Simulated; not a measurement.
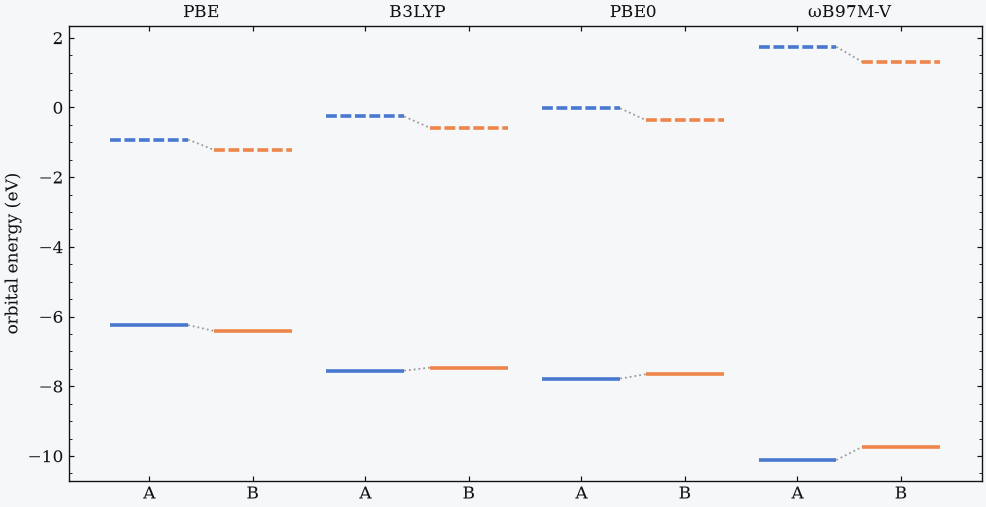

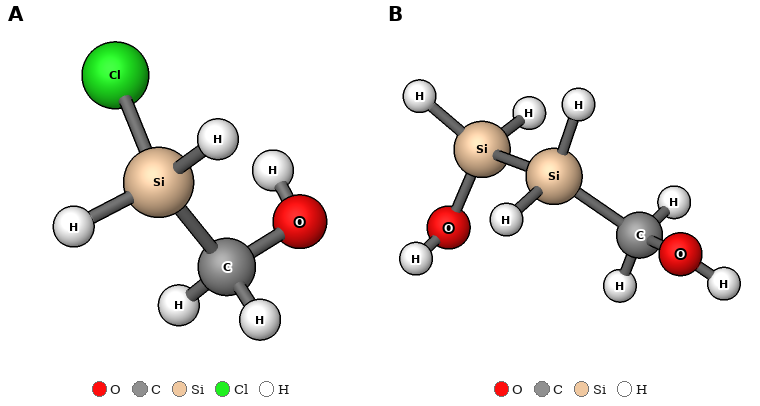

One change: A, CH₅ClOSi (SMILES OC[SiH2]Cl), becomes B, CH₈O₂Si₂ (SMILES OC[SiH2][SiH2]O). Cl on Si is replaced by SiH₃O (bound through Si). HOMO (solid) and LUMO (dashed) computed in def2-TZVPP at PBE0-D4/def2-TZVP geometries, both minima by their frequencies, gas phase. Empty levels above zero depend strongly on the basis.

> What does the change do to HOMO and LUMO?

PBE: the HOMO falls by 0.17 eV, the LUMO falls by 0.30 eV, and the separation goes from 5.33 to 5.20 eV. B3LYP: the HOMO rises by 0.09 eV, the LUMO falls by 0.33 eV, and the separation goes from 7.30 to 6.88 eV. PBE0: the HOMO rises by 0.13 eV, the LUMO falls by 0.34 eV, and the separation goes from 7.76 to 7.29 eV. ωB97M-V: the HOMO rises by 0.38 eV, the LUMO falls by 0.43 eV, and the separation goes from 11.86 to 11.05 eV.

> Do the functionals agree on the effect?

Not on every direction; the HOMO shift lies between −0.17 and 0.38 eV and the LUMO shift between −0.43 and −0.30 eV, while the separations themselves differ by up to 6.5 eV between functionals.

Known limits of this run: one conformer of each flexible molecule.
